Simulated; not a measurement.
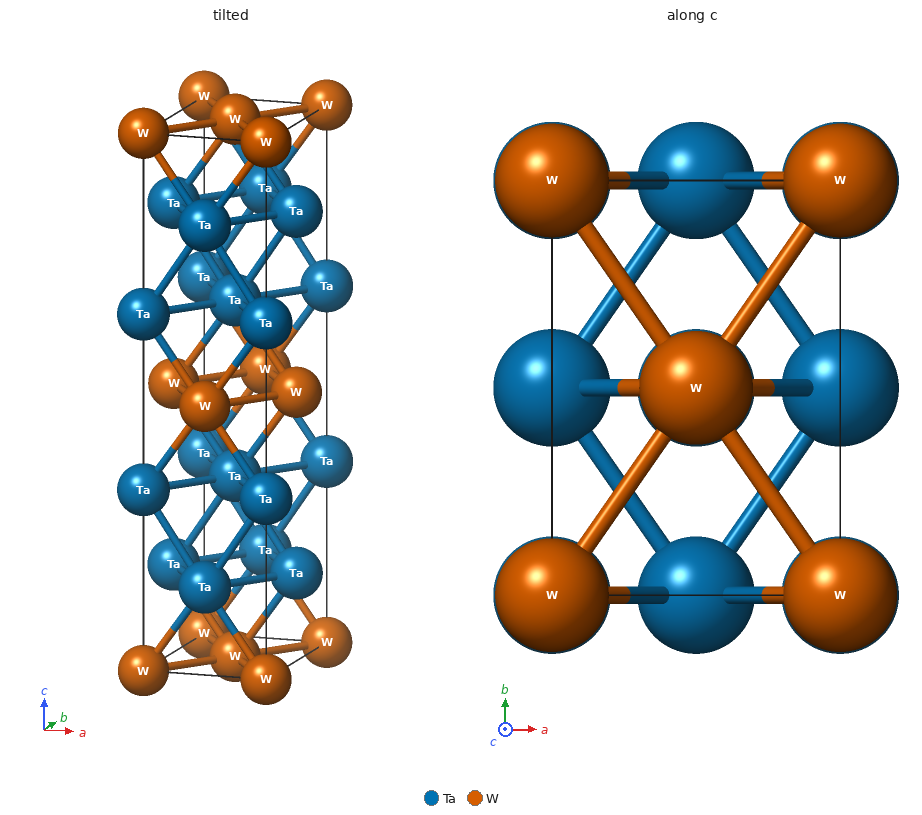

The crystal in a ball-and-stick representation, seen slightly off an axis and along the c axis. The lines enclose the conventional unit cell; boundary atoms appear with their images.

Ta₂W, space group Fmmm (No. 69), a = 3.250 Å, b = 4.675 Å, c = 13.774 Å, α = 90.00°, β = 90.00°, γ = 90.00°. The structure was taken from a structure type filled with these elements by a generator (whether the compound takes this form wasn't checked). Earlier steps of the study, as a rule a relaxation of our own, may have changed the cell and positions, so they can lie some per cent off the listed ones. It was the input of a calculation with the program.

This one geometry was computed with an electronic-structure code (DFT, plane waves, PAW) at three levels of theory: LDA, PBE and r2SCAN.

Which level gives the highest pressure at this volume, and what does that say about its equilibrium volume?

Answer. Highest: PBE (0.0 GPa), which points to the largest equilibrium volume. Lowest, with the smallest volume: LDA (-12.6 GPa). Levels within 0.5 GPa of each other can't be told apart.

How does the band gap change with the level of theory?

Answer. All levels give a metal.

Collect the results in a table.

Answer.
| level | cutoff (eV) | k-mesh of the run's cell | gap (eV) | pressure (GPa) |
| --- | --- | --- | --- | --- |
| LDA | 420 | 18×18×18 | metal | -12.6 |
| PBE | 420 | 18×18×18 | metal | 0.0 |
| r2SCAN | 500 | 18×18×18 | metal | -3.2 |

Gaps are taken on the k-mesh, the band path or extra points of each run.

Wall-clock times with 3 atoms in the input: LDA single point, 1.7 min; PBE single point, 1.8 min; r2SCAN single point, 3.1 min. They ran on one thread of Intel Xeon 6975P-C (Granite Rapids). Launch command: `dft run input.yaml --threads 1 --pin off --max-ram 3072MiB --backend cpu --events-out ev --progress --plain --runs-dir out`. This isn't a like-for-like benchmark. The hosts were shared, so the times are rough. The program was a development build.
